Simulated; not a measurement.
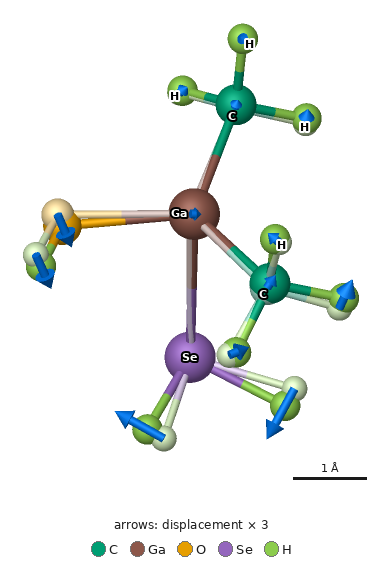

This is a relaxation of C₂H₉GaOSe. The starting structure is drawn faded, the final one solid; blue arrows show the displacements, magnified 3 times. The two geometries are superimposed by the best rigid fit.

A ball-and-stick model, seen from a free direction.

The start comes from PBE-D4/def2-SVP.

Theory: RKS PBE0-D4/def2-TZVP. Settings: force threshold 0.005 eV/Å; at most 150 steps.

Atoms of which element are displaced furthest, and by how much?

Hydrogen: up to 0.27 Å, against 0.18 Å for oxygen.

What happened in the run?

The largest move after the best rigid fit is that of an H atom, 0.27 Å. Largest moves by element: H 0.27 Å, O 0.18 Å, C 0.07 Å, Ga 0.05 Å, Se 0.02 Å. Among the contacts that change: Ga–Se 2.888 → 2.870 Å, H–Se 1.484 → 1.466 Å, C–H 1.109 → 1.092 Å, H–O 0.974 → 0.958 Å. Among the angles between lasting bonds that change: O–Ga–Se 93.4° → 87.5°, Ga–Se–H 100.3° → 105.5°, C–Ga–Se 98.0° → 100.6°. After 14 geometry steps the energy has fallen by 1.22 kcal/mol. The largest force component goes from 0.67 to 0.0034 eV/Å. The forces were under the threshold at step 10 (counted from 0), but the run went on from there. The run took 94 s on 4 threads of Arm Neoverse V2, with other jobs on the host.
